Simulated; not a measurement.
**Geometry relaxation of CsMn3C3 (part 1 of 3)**

- system: CsMn3C3 (7 atoms in the cell)
- method: DFT PBE, scalar-relativistic, plane waves, PAW, spin-polarised

The structure was made by a generator, so it may or may not be a known phase. Figures and captions count atoms from 1; the log counts them from 0 in places.

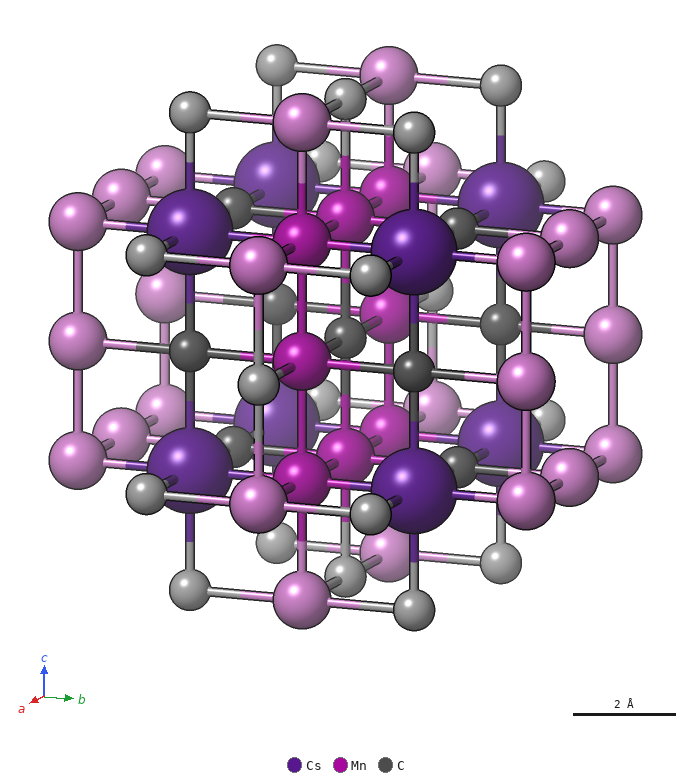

The input geometry (ball-and-stick view of the cell of the calculation, seen slightly off an axis; neighbours outside the cell are drawn fainter). An atom can appear more than once, as a periodic image. Near neighbours in the periodic cell (some may lie outside the picture): Cs has 4 C at 2.25 to 2.40 Å and 2 Mn at 2.38 Å; Mn has 4 C at 2.25 to 2.40 Å and 2 Mn at 2.25 to 2.40 Å; Mn has 2 Cs at 2.38 Å and 4 Mn at 2.25 to 2.40 Å; C has 2 Cs at 2.25 to 2.40 Å and 2 Mn at 2.38 Å; C has 4 Mn at 2.25 to 2.40 Å.

## Input
```yaml
crystal:
  lattice:
    - [4.5073236332, 0.0, 0.0]
    - [0.0, 4.7527553865, 0.0]
    - [0.0, 0.0, 4.806171815]
  atoms:
    - { symbol: Cs, position: [0.0, 0.0, 0.0] }
    - { symbol: Mn, position: [0.5, 0.5, 0.0], spin: 2.72 }
    - { symbol: Mn, position: [0.0, 0.5, 0.5], spin: -2.41 }
    - { symbol: Mn, position: [0.0, 0.5, 0.0], spin: -2.41 }
    - { symbol: C, position: [0.5, 0.0, 0.0], spin: -0.46 }
    - { symbol: C, position: [0.0, 0.0, 0.5], spin: 0.29 }
    - { symbol: C, position: [0.5, 0.5, 0.5], spin: 0.29 }
basis:
  ecutwfc: 420
kpoints:
  mp_grid: { grid: [8, 8, 8] }
hamiltonian:
  xc: pbe
scf:
  occupations: { method: gaussian, width: 0.1 }
output:
  forces: true
  stress: true
  eigenvalues: true
  populations: true
  write_density: true
  write_potential: true
  elf: true
  volumetric_format: npy
magnetization:
  spin_polarized: true
relax:
  adjacent_minimum: "off"
  f_tol: 0.01
  max_steps: 80
  cell: { stress_tol: 0.05 }
```

Command:
```bash
dft run input.yaml --threads 1 --pin off --max-ram 2560MiB --backend cpu --events-out ev --progress --plain --runs-dir out
```

## Output
```
Engine: dft, x86_64-unknown-linux-gnu
Pseudopotentials: kind: paw
Pseudopotential: Cs, paw, valence charge 9, recommended cutoff 420 eV (normal), Cs.paw
Pseudopotential: Mn, paw, valence charge 15, recommended cutoff 420 eV (normal), Mn.paw
Pseudopotential: C, paw, valence charge 4, recommended cutoff 420 eV (normal), C.paw
Functional definition: PBE
  parameter kappa = 0.804
  parameter beta = 0.06672455060314922
  exchange = pbe_x(kappa = kappa, mu = beta*pi^2/3)
  correlation = pbe_c(beta = beta)
Crystal: 7 atoms, lattice volume = 102.959 Å³
Basis set: ecut = 420 eV, 2005 PW (Γ), exchange–correlation on 64×64×72 points (8 copies of the dense FFT grid, shifted against one another)
Bands: 45, of which v1, the nominal top of the filled ones, is band 33 counted from 1 (32 counted from 0)
Symmetry: 8 space group operations
Space group: Pmmm (ITA 47), of the structure as read, at distance tolerance 4.7e-5 Å
Magnetic group: BNS 47.249 (UNI 347), of the structure as read, at distance tolerance 4.7e-5 Å
k-points: 125 of 512
Non-local potential: Cs, projectors of the file, l = 0: 3, l = 1: 2, l = 2: 2, l = 3: 2
Non-local potential: Mn, projectors of the file, l = 0: 3, l = 1: 2, l = 2: 3, l = 3: 1
Non-local potential: C, projectors of the file, l = 0: 2, l = 1: 2, l = 2: 1
PAW form: soft (Blöchl's): semilocal exchange-correlation on the pseudo side does not see the compensation charge
PAW one-centre angular grid: Cs, 194 points (default); XC on 64 Gauss nodes
PAW one-centre angular grid: Mn, 590 points (default); XC on 64 Gauss nodes
PAW one-centre angular grid: C, 110 points (default); XC on 64 Gauss nodes
Initial density: superposition of atomic densities (chi_scale 0.1, normalization cell, long waves kept (reshape's long-wave potential 0.00 eV rms))
Starting moments: Σ|m| = 8.58 μB on 6 of 7 sites
Initial wavefunctions: pseudopotential atomic-orbital guess
Functional: x = pbe(κ = 0.804, μ = 0.2195149727645171), c = pbe(β = 0.06672455060314922)
SCF iter   1: F=—  HF=-18095.862640 eV  |F-HF|=—  |Δ(HF+E_count)|=         —  Δρ=4.15e-2 (↑3.80e-2 ↓4.15e-2)  dr2=1.10e1  dr2_m=2.14e-1  M=-2.101 μB ∫|m|=8.132 μB  β_m=0.30  ethr=3.10e-3  ⟨swp⟩=6.4  Hψ=44789  notcnv=0  defer=1
Mixer restart at iter 1: flushing history
preconditioner: auto → Kerker (q_TF=auto, 2.533 Å⁻¹)  [metal: Δε(μ)=0.004 eV  Ē_g=7.261 eV  σ=0.100 eV  W_gap=0.02  n_scr=26 (ndim 8)  ℏωp=23.7 eV  f_vac=0.005  D(μ)=6.19/eV (n_scr^D=72)]
spin=Collinear: Kerker preconditioning applied to the charge; magnetization (m = ρ↑ − ρ↓) channel mixes plain (no charge-response kernel on spin).
SCF iter   2: F=—  HF=-18098.139337 eV  |F-HF|=—  |Δ(HF+E_count)|=    2.28e0  Δρ=2.63e-2 (↑2.63e-2 ↓2.52e-2)  dr2=5.29e0  dr2_m=1.22e-1  M=-2.066 μB ∫|m|=8.181 μB  β_m=0.50  ethr=3.10e-3  ⟨swp⟩=2.4  Hψ=18611  notcnv=0  defer=692
SCF iter   3: F=—  HF=-18100.540409 eV  |F-HF|=—  |Δ(HF+E_count)|=    2.40e0  Δρ=1.49e-2 (↑1.49e-2 ↓1.27e-2)  dr2=1.75e0  dr2_m=2.80e-2  M=-2.034 μB ∫|m|=8.303 μB  β_m=0.54  ethr=3.10e-3  ⟨swp⟩=2.5  Hψ=19288  notcnv=0  defer=652
SCF iter   4: F=—  HF=-18100.572229 eV  |F-HF|=—  |Δ(HF+E_count)|=   3.18e-2  Δρ=1.12e-2 (↑7.68e-3 ↓1.12e-2)  dr2=3.06e-1  dr2_m=2.50e-2  M=-2.048 μB ∫|m|=8.498 μB  β_m=0.77  ethr=2.66e-3  ⟨swp⟩=2.4  Hψ=17968  notcnv=0  defer=649
SCF iter   5: F=—  HF=-18100.796102 eV  |F-HF|=—  |Δ(HF+E_count)|=   2.24e-1  Δρ=5.09e-3 (↑5.09e-3 ↓4.36e-3)  dr2=6.82e-2  dr2_m=1.07e-2  M=-2.068 μB ∫|m|=8.672 μB  β_m=0.78  ethr=4.63e-4  ⟨swp⟩=2.7  Hψ=20891  notcnv=0  defer=648
SCF iter   6: F=—  HF=-18100.807556 eV  |F-HF|=—  |Δ(HF+E_count)|=         —  Δρ=6.69e-3 (↑6.69e-3 ↓6.67e-3)  dr2=4.14e-2  dr2_m=3.28e-2  M=-2.121 μB ∫|m|=8.903 μB  β_m=0.78  ethr=1.03e-4  ⟨swp⟩=2.1  Hψ=21602  notcnv=0  defer=612
Mixer restart at iter 6: flushing history
SCF iter   7: F=—  HF=-18100.812766 eV  |F-HF|=—  |Δ(HF+E_count)|=   5.21e-3  Δρ=5.68e-3 (↑5.68e-3 ↓4.72e-3)  dr2=4.30e-2  dr2_m=1.38e-2  M=-2.111 μB ∫|m|=9.058 μB  β_m=0.79  ethr=6.28e-5  ⟨swp⟩=2.0  Hψ=20967  notcnv=0  defer=608
SCF iter   8: F=—  HF=-18100.811067 eV  |F-HF|=—  |Δ(HF+E_count)|=   1.70e-3  Δρ=3.66e-3 (↑3.01e-3 ↓3.66e-3)  dr2=1.77e-2  dr2_m=5.48e-3  M=-2.105 μB ∫|m|=9.011 μB  β_m=0.73  ethr=6.28e-5  ⟨swp⟩=2.0  Hψ=21695  notcnv=0  defer=611
SCF iter   9: F=—  HF=-18100.808451 eV  |F-HF|=—  |Δ(HF+E_count)|=   2.62e-3  Δρ=1.01e-3 (↑1.01e-3 ↓7.53e-4)  dr2=2.04e-3  dr2_m=4.36e-4  M=-2.083 μB ∫|m|=9.068 μB  β_m=0.86  ethr=2.68e-5  ⟨swp⟩=2.0  Hψ=17584  notcnv=0  defer=622
SCF iter  10: F=—  HF=-18100.808852 eV  |F-HF|=—  |Δ(HF+E_count)|=   4.00e-4  Δρ=1.21e-3 (↑4.49e-4 ↓1.21e-3)  dr2=1.70e-3  dr2_m=3.68e-4  M=-2.082 μB ∫|m|=9.092 μB  β_m=0.78  ethr=3.09e-6  ⟨swp⟩=2.0  Hψ=19756  notcnv=0  defer=616
SCF iter  11: F=—  HF=-18100.808918 eV  |F-HF|=—  |Δ(HF+E_count)|=   6.65e-5  Δρ=3.89e-4 (↑3.89e-4 ↓1.76e-4)  dr2=3.31e-4  dr2_m=2.69e-5  M=-2.066 μB ∫|m|=9.102 μB  β_m=0.89  ethr=2.58e-6  ⟨swp⟩=2.0  Hψ=16558  notcnv=0  defer=619
SCF iter  12: F=—  HF=-18100.808991 eV  |F-HF|=—  |Δ(HF+E_count)|=   7.28e-5  Δρ=1.99e-4 (↑1.99e-4 ↓1.53e-4)  dr2=6.94e-5  dr2_m=1.70e-5  M=-2.067 μB ∫|m|=9.104 μB  β_m=0.94  ethr=5.02e-7  ⟨swp⟩=2.0  Hψ=14518  notcnv=0  defer=620
SCF iter  13: F=—  HF=-18100.808903 eV  |F-HF|=—  |Δ(HF+E_count)|=   8.84e-5  Δρ=2.11e-4 (↑1.26e-4 ↓2.11e-4)  dr2=7.84e-5  dr2_m=9.52e-6  M=-2.067 μB ∫|m|=9.108 μB  β_m=0.94  ethr=1.05e-7  ⟨swp⟩=2.0  Hψ=18198  notcnv=0  defer=620
SCF iter  14: F=—  HF=-18100.808918 eV  |F-HF|=—  |Δ(HF+E_count)|=   1.50e-5  Δρ=5.17e-5 (↑3.52e-5 ↓5.17e-5)  dr2=4.79e-6  dr2_m=6.85e-7  M=-2.062 μB ∫|m|=9.113 μB  β_m=0.97  ethr=1.05e-7  ⟨swp⟩=2.0  Hψ=15936  notcnv=0  defer=620
SCF iter  15: F=—  HF=-18100.808918 eV  |F-HF|=—  |Δ(HF+E_count)|=   4.06e-7  Δρ=1.18e-5 (↑9.69e-6 ↓1.18e-5)  dr2=4.29e-7  dr2_m=2.62e-8  M=-2.062 μB ∫|m|=9.113 μB  β_m=0.99  ethr=7.25e-9  ⟨swp⟩=2.0  Hψ=15515  notcnv=0  defer=620
SCF iter  16: F=—  HF=-18100.808918 eV  |F-HF|=—  |Δ(HF+E_count)|=   4.24e-8  Δρ=5.50e-6 (↑4.12e-6 ↓5.50e-6)  dr2=7.69e-8  dr2_m=8.11e-9  M=-2.062 μB ∫|m|=9.113 μB  β_m=0.99  ethr=6.50e-10  ⟨swp⟩=2.0  Hψ=15624  notcnv=0  defer=619
SCF iter  17: F=—  HF=-18100.808918 eV  |F-HF|=—  |Δ(HF+E_count)|=   1.19e-8  Δρ=6.01e-6 (↑6.01e-6 ↓3.20e-6)  dr2=1.16e-7  dr2_m=3.15e-9  M=-2.062 μB ∫|m|=9.113 μB  β_m=1.00  ethr=1.17e-10  ⟨swp⟩=2.0  Hψ=15617  notcnv=0  defer=619
SCF iter  18: F=-18100.808918 eV  HF=-18100.808918 eV  |F-HF|=7.73e-9  |Δ(HF+E_count)|=   5.52e-9  Δρ=1.48e-6 (↑1.48e-6 ↓1.17e-6)  dr2=8.57e-9  dr2_m=1.26e-10  M=-2.062 μB ∫|m|=9.113 μB  ethr=1.17e-10  ⟨swp⟩=12.7  Hψ=67286  notcnv=0
SCF 1 converged in 18 iterations: F = -18100.808918 eV  dr2 = 8.57e-9
  greatest PAW one-centre occupation: 1.003 electrons in one spin orbital (limit 2), on the Mn atom at site 3 (counted from 0), in its partial waves of l = 1
relax step   1: F+E_penalty+E_count = -18100.80891803 eV  Δ(F+E_penalty+E_count) = +0.000e0 eV  max|allowed force component| = 1.200e-28 eV/Å  Δτ_max = 0.0000 Å  P = +0.168 GPa  Ω = 102.959 Å³  (18 SCF iters, dr2 threshold 1.00e-7 eV, accepted)
Crystal: 7 atoms, lattice volume = 102.903 Å³
Basis set: ecut = 420 eV, 2001 PW (Γ), exchange–correlation on 64×64×72 points (8 copies of the dense FFT grid, shifted against one another)
Initial density: handed on by an earlier stage of this run
Starting moments: Σ|m| = 8.58 μB on 6 of 7 sites; this step starts from the density that it was given
Initial wavefunctions: those handed on with the density
iter 1 solved again at ethr=8.67e-6 eV; its pass at ethr=3.10e-3 eV (dr2=5.72e-3 eV) is discarded
SCF iter   1: F=—  HF=-18100.828504 eV  |F-HF|=—  |Δ(HF+E_count)|=         —  Δρ=1.31e-3 (↑1.14e-3 ↓1.31e-3)  dr2=5.74e-3  dr2_m=5.14e-4  M=-2.077 μB ∫|m|=9.110 μB  β_m=0.30  ethr=8.67e-6  ⟨swp⟩=1.9  Hψ=53323  notcnv=0
preconditioner: auto → Kerker (q_TF=auto, 2.534 Å⁻¹)  [metal: Δε(μ)=0.004 eV  Ē_g=7.042 eV  σ=0.100 eV  W_gap=0.02  n_scr=26 (ndim 8)  ℏωp=23.7 eV  f_vac=0.026  D(μ)=5.82/eV (n_scr^D=56)]
spin=Collinear: Kerker preconditioning applied to the charge; magnetization (m = ρ↑ − ρ↓) channel mixes plain (no charge-response kernel on spin).
SCF iter   2: F=—  HF=-18100.828850 eV  |F-HF|=—  |Δ(HF+E_count)|=   3.45e-4  Δρ=7.74e-4 (↑7.74e-4 ↓7.36e-4)  dr2=2.42e-3  dr2_m=2.15e-4  M=-2.075 μB ∫|m|=9.106 μB  β_m=0.49  ethr=8.67e-6  ⟨swp⟩=1.7  Hψ=11744  notcnv=0
SCF iter   3: F=—  HF=-18100.829100 eV  |F-HF|=—  |Δ(HF+E_count)|=   2.50e-4  Δρ=4.27e-4 (↑4.27e-4 ↓3.24e-4)  dr2=6.78e-4  dr2_m=6.58e-5  M=-2.075 μB ∫|m|=9.105 μB  β_m=0.58  ethr=3.66e-6  ⟨swp⟩=2.1  Hψ=14480  notcnv=0
SCF iter   4: F=—  HF=-18100.829062 eV  |F-HF|=—  |Δ(HF+E_count)|=   3.72e-5  Δρ=2.52e-4 (↑1.62e-4 ↓2.52e-4)  dr2=1.99e-4  dr2_m=1.33e-5  M=-2.076 μB ∫|m|=9.106 μB  β_m=0.79  ethr=1.03e-6  ⟨swp⟩=2.0  Hψ=15823  notcnv=0
SCF iter   5: F=—  HF=-18100.829110 eV  |F-HF|=—  |Δ(HF+E_count)|=   4.71e-5  Δρ=2.54e-4 (↑2.54e-4 ↓1.23e-4)  dr2=8.47e-5  dr2_m=1.49e-5  M=-2.076 μB ∫|m|=9.112 μB  β_m=0.80  ethr=3.01e-7  ⟨swp⟩=2.0  Hψ=15337  notcnv=0
SCF iter   6: F=—  HF=-18100.829122 eV  |F-HF|=—  |Δ(HF+E_count)|=   1.28e-5  Δρ=1.82e-4 (↑6.22e-5 ↓1.82e-4)  dr2=2.67e-5  dr2_m=1.01e-5  M=-2.079 μB ∫|m|=9.114 μB  β_m=0.81  ethr=1.28e-7  ⟨swp⟩=2.0  Hψ=18435  notcnv=0
SCF iter   7: F=—  HF=-18100.829120 eV  |F-HF|=—  |Δ(HF+E_count)|=   2.28e-6  Δρ=1.02e-4 (↑5.10e-5 ↓1.02e-4)  dr2=7.38e-6  dr2_m=4.05e-6  M=-2.079 μB ∫|m|=9.116 μB  β_m=0.91  ethr=4.04e-8  ⟨swp⟩=2.0  Hψ=13931  notcnv=0
SCF iter   8: F=—  HF=-18100.829120 eV  |F-HF|=—  |Δ(HF+E_count)|=   4.79e-7  Δρ=7.59e-5 (↑2.65e-5 ↓7.59e-5)  dr2=7.48e-6  dr2_m=1.20e-6  M=-2.078 μB ∫|m|=9.116 μB  β_m=0.69  ethr=1.12e-8  ⟨swp⟩=2.0  Hψ=18282  notcnv=0
SCF iter   9: F=—  HF=-18100.829119 eV  |F-HF|=—  |Δ(HF+E_count)|=   8.29e-7  Δρ=1.70e-5 (↑1.41e-5 ↓1.70e-5)  dr2=8.47e-7  dr2_m=1.07e-7  M=-2.079 μB ∫|m|=9.116 μB  β_m=0.85  ethr=1.12e-8  ⟨swp⟩=2.1  Hψ=14273  notcnv=0
SCF iter  10: F=—  HF=-18100.829119 eV  |F-HF|=—  |Δ(HF+E_count)|=   1.86e-7  Δρ=1.02e-5 (↑6.05e-6 ↓1.02e-5)  dr2=2.21e-7  dr2_m=2.51e-8  M=-2.079 μB ∫|m|=9.116 μB  β_m=0.92  ethr=1.28e-9  ⟨swp⟩=2.0  Hψ=15240  notcnv=0
SCF iter  11: F=-18100.829119 eV  HF=-18100.829119 eV  |F-HF|=9.27e-8  |Δ(HF+E_count)|=   7.90e-8  Δρ=5.92e-6 (↑5.92e-6 ↓4.40e-6)  dr2=1.37e-7  dr2_m=2.81e-9  M=-2.079 μB ∫|m|=9.116 μB  ethr=3.35e-10  ⟨swp⟩=6.1  Hψ=69552  notcnv=0
the search or the solves at the SCF's close seem to have found levels that the self-consistency loop had missed (the run counts 1). By its estimate they hold under 1e-12 electrons; where the run keeps them, the occupations were computed again with them
SCF 2 converged in 11 iterations: F = -18100.829119 eV  dr2 = 1.37e-7
[... from here on the iterations of each SCF are left out, up to the last one ...]
relax step   2: F+E_penalty+E_count = -18100.82911897 eV  Δ(F+E_penalty+E_count) = -2.020e-2 eV  max|allowed force component| = 1.099e-29 eV/Å  Δτ_max = 0.0000 Å  P = +0.228 GPa  Ω = 102.903 Å³  energy of the carried Pulay correction = +7.621e-5 eV  (11 SCF iters, dr2 threshold 7.00e-7 eV, accepted)
Crystal: 7 atoms, lattice volume = 103.701 Å³
Basis set: ecut = 420 eV, 2025 PW (Γ), exchange–correlation on 64×64×72 points (8 copies of the dense FFT grid, shifted against one another)
preconditioner: auto → Kerker (q_TF=auto, 2.530 Å⁻¹)  [metal: Δε(μ)=0.001 eV  Ē_g=7.015 eV  σ=0.100 eV  W_gap=0.00  n_scr=26 (ndim 8)  ℏωp=23.6 eV  f_vac=0.026  D(μ)=6.33/eV (n_scr^D=80)]
spin=Collinear: Kerker preconditioning applied to the charge; magnetization (m = ρ↑ − ρ↓) channel mixes plain (no charge-response kernel on spin).
the search or the solves at the SCF's close seem to have found levels that the self-consistency loop had missed (the run counts 3). By its estimate they hold under 1e-12 electrons; where the run keeps them, the occupations were computed again with them
SCF 3 converged in 13 iterations: F = -18100.851310 eV  dr2 = 2.32e-7
```

Run time: the PBE cell relaxation behind this (7 atoms in its input) took 14 min on one thread of Intel Xeon Platinum 8259CL (Skylake/Cascade Lake), with a peak memory of 1.1 GiB. The host was shared, and the program was a development build.
